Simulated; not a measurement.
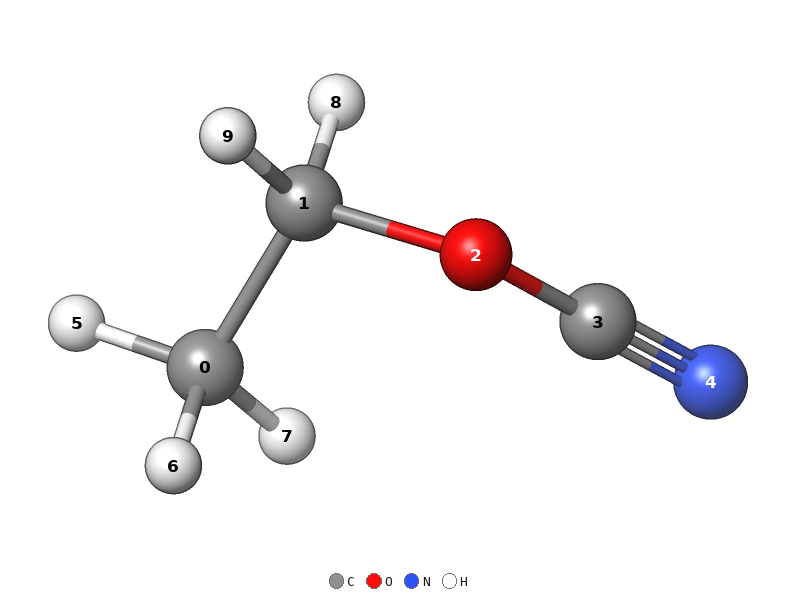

The structure as it stands in the input. Atoms are numbered from 0, in the order of the input.

The calculation was set up as follows.

```yaml
crystal:
  periodic: [false, false, false]
  atoms:
    - {symbol: C, position_ang: [-0.287995, -1.031597, 0.363330]}
    - {symbol: C, position_ang: [0.448736, 0.253596, 0.618169]}
    - {symbol: O, position_ang: [0.934132, 0.850024, -0.621913]}
    - {symbol: C, position_ang: [0.021017, 1.243015, -1.427621]}
    - {symbol: N, position_ang: [-0.781749, 1.608794, -2.173560]}
    - {symbol: H, position_ang: [-0.617621, -1.452548, 1.315768]}
    - {symbol: H, position_ang: [0.355682, -1.760043, -0.132089]}
    - {symbol: H, position_ang: [-1.171776, -0.861670, -0.255194]}
    - {symbol: H, position_ang: [-0.176034, 0.995921, 1.119997]}
    - {symbol: H, position_ang: [1.358908, 0.103210, 1.196011]}
basis:
  gaussian: {orbitals: def2-SVP}
hamiltonian: {xc: {name: r2SCAN}}
md: {timestep: 0.5 fs, n_steps: 30, ensemble: nve, temperature: 1500, initial_velocities: maxwell_boltzmann, seed: 627}
```

Command:

```sh
dft run in.yaml --threads 2 --pin off --events-out ev --progress --plain --max-ram 4352MiB
```

Result (its end):

```
mean field -6718.63471276 eV, -246.9052716397 hartree, gradient 1.4e-5 eV, S^2 0.000000; 1 other end points of the search recorded, 0 dependent functions left out
the calculation of the forces begins
reference -6718.63472095 eV, -246.9052719407 hartree; 19, 19 occupied and 76, 76 virtual orbitals, 1079 factors
md step    30: t =    15.00 fs  T =   829.7 K  F+E_penalty+E_count = -6718.63471276 eV  E_kin = 0.857948 eV  conserved = -6717.77676440 eV  (30 SCF iters)
Total energy: -6718.63472095 eV, -246.9052719407 hartree
Atom 0 at    -0.260065    -1.070714     0.388867 Å, force     0.882194     0.414625     0.503906 eV/Å
Atom 1 at     0.466087     0.229599     0.665420 Å, force     0.891570     0.826676     2.441064 eV/Å
Atom 2 at     0.888877     0.797609    -0.621823 Å, force    -0.484041     1.301336    -0.674280 eV/Å
Atom 3 at     0.027191     1.339867    -1.471433 Å, force     1.244008    -1.967623     2.373147 eV/Å
Atom 4 at    -0.787800     1.637427    -2.245200 Å, force    -0.376071     0.617482    -0.587538 eV/Å
Atom 5 at    -0.556137    -1.553281     1.308075 Å, force    -0.145155    -0.118110     0.941387 eV/Å
Atom 6 at     0.436881    -1.831162    -0.081394 Å, force    -1.146561     0.907034    -0.434185 eV/Å
Atom 7 at    -1.210626    -0.703280    -0.032118 Å, force     0.140295    -0.986042    -0.988718 eV/Å
Atom 8 at    -0.152013     0.958562     1.322586 Å, force     0.344665    -0.695948    -1.530077 eV/Å
Atom 9 at     1.420308     0.186064     1.376135 Å, force    -1.350903    -0.299430    -2.044706 eV/Å
Dipole moment:     0.215587    -0.443499     0.852676 e Å
```

The calculation finished and met its thresholds.

Time and hardware: the calculation behind this (10 atoms in its input) took 25 s on 2 threads of AMD EPYC 9R45. The host was shared with other jobs. The program was a development build.
